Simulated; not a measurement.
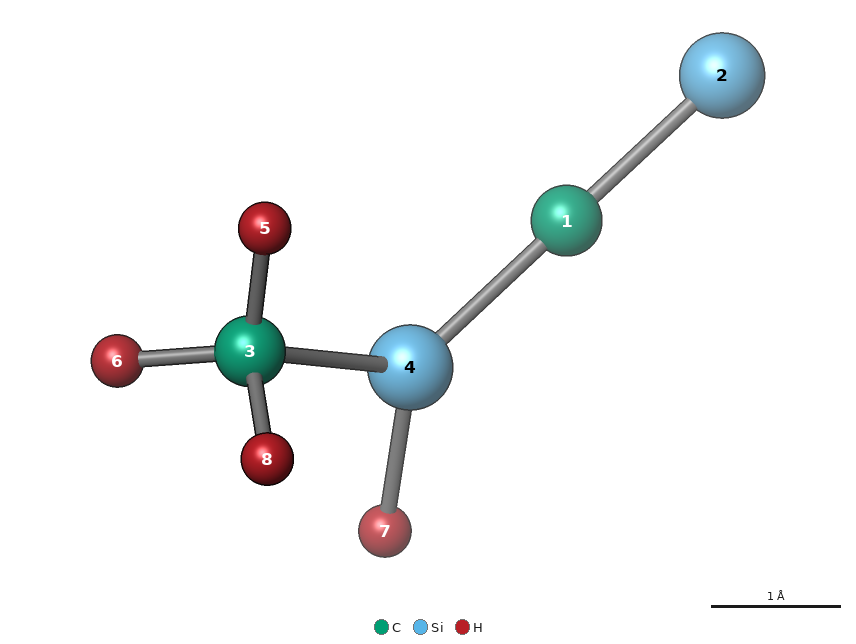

Orthographic view. Atoms fade into the background with distance from the viewer. The computed structure is the end point of a PBE-D4/def2-SVP optimisation. No frequency run is at hand to confirm it as a minimum.

List the bonded neighbours of every atom.

C1: Si2, Si4
Si2: C1
C3: Si4, H5, H6, H8
Si4: C1, C3, H7
H5: C3
H6: C3
H7: Si4
H8: C3

Time and hardware: the calculation behind this (8 atoms in its input) took 42 s of wall time on 2 threads of Arm Neoverse V1. The host was shared, and the program was a development build.
